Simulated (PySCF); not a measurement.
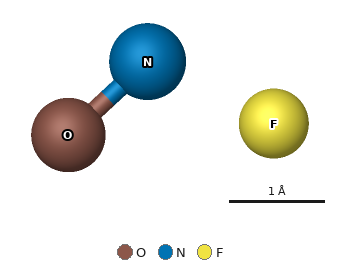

Figure 1. The input geometry (ball-and-stick view, seen on its broad side). Sticks are drawn by distance; a stretched bond gets none, so the picture shows separate pieces. Bond lengths as drawn: N–O 1.14 Å.

Geometry relaxation of NOF

System: NOF (nitrosyl fluoride).
Method: PBE0-D3(BJ)/def2-SVP geometry optimisation, gas phase (PySCF 2.14.0).

### Input
```
{"job": {"xc": "PBE0", "basis": "def2-SVP", "d3": "d3bj", "grid": 1, "kind": "geom"}, "charge": 0, "multiplicity": 1}
O     -1.011046    -0.246094    -0.004386
N     -0.135453     0.481775    -0.025678
F      1.169461    -0.240756     0.004957
```

The first line tells a small driver script what to run in PySCF; the rest is the geometry in Å.

Hardware: 1 CPU thread, shared host.

Run as:
```bash
OMP_NUM_THREADS=1 python <driver script> task.json out
```

### The program's output
```
step   0  E = -229.29575711  max force = 0.014982
step   1  E = -229.29616655  max force = 0.008036
step   2  E = -229.29631089  max force = 0.006791
step   3  E = -229.29634659  max force = 0.002574
step   4  E = -229.29635402  max force = 0.000072
optimisation converged
```

### Trajectory as extended XYZ (Å, eV, eV/Å), 5 frames, from step=0 to step=4
```
3
Properties=species:S:1:pos:R:3:forces:R:3 step=0 energy=-6239.45536
O    -1.0111   -0.2461   -0.0044    0.7704   0.4224  -0.0111
N    -0.1354    0.4818   -0.0257   -0.1219  -0.6335   0.0234
F     1.1695   -0.2408    0.0050   -0.6485   0.2111  -0.0122
3
Properties=species:S:1:pos:R:3:forces:R:3 step=1 energy=-6239.46650
O    -0.9913   -0.2499   -0.0036   -0.2818   0.0243  -0.0025
N    -0.1315    0.4871   -0.0256    0.4132  -0.2757   0.0136
F     1.1458   -0.2422    0.0041   -0.1314   0.2514  -0.0110
3
Properties=species:S:1:pos:R:3:forces:R:3 step=2 energy=-6239.47043
O    -0.9962   -0.2453   -0.0033   -0.2806  -0.2716   0.0083
N    -0.1255    0.4778   -0.0249    0.3492   0.2622  -0.0059
F     1.1447   -0.2375    0.0032   -0.0686   0.0094  -0.0023
3
Properties=species:S:1:pos:R:3:forces:R:3 step=3 energy=-6239.47140
O    -0.9963   -0.2455   -0.0028   -0.0971  -0.0998   0.0031
N    -0.1228    0.4784   -0.0247    0.1324   0.0959  -0.0011
F     1.1421   -0.2380    0.0024   -0.0353   0.0039  -0.0019
3
Properties=species:S:1:pos:R:3:forces:R:3 step=4 energy=-6239.47160
O    -0.9962   -0.2448   -0.0021   -0.0037  -0.0008   0.0000
N    -0.1205    0.4789   -0.0244    0.0019   0.0030   0.0015
F     1.1397   -0.2392    0.0013    0.0018  -0.0022  -0.0015
```

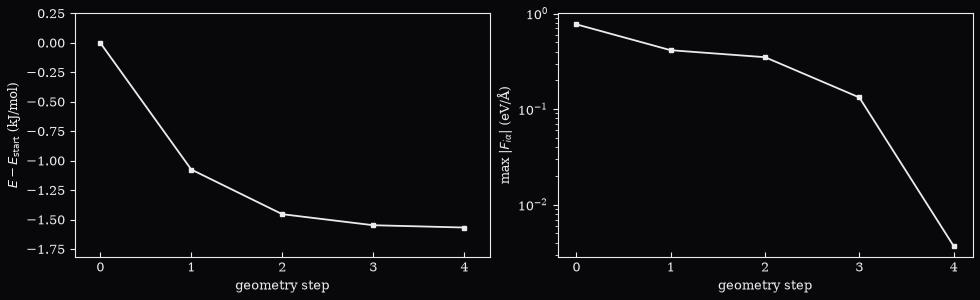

Figure 2. Progress of the relaxation, step by step (steps are counted from 0).

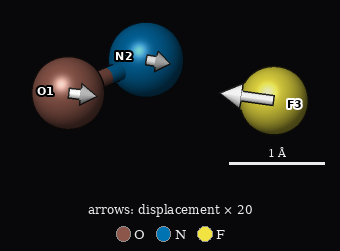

Figure 3. The starting structure with the displacements as white arrows, magnified 20 times (ball-and-stick view, seen at a tilt). The two geometries are laid on each other by the best rigid fit. The largest move after the best rigid fit is that of F3, 0.030 Å. By element the largest moves are F 0.030 Å, O 0.016 Å, N 0.014 Å. The energy falls by 1.57 kJ/mol in 4 geometry steps. The largest force component goes from 0.77 to 0.0037 eV/Å. (Atoms are counted from 1 in the order of the input.)

### Results in brief

```csv
quantity,value
outcome,converged
total energy,−229.296354 hartree
dipole moment,0.98 D
point group,Cs
wall time,1.8 s
peak memory,0.26 GiB
```

Hardware: one thread of Arm Neoverse V2. The machine was shared with other jobs.
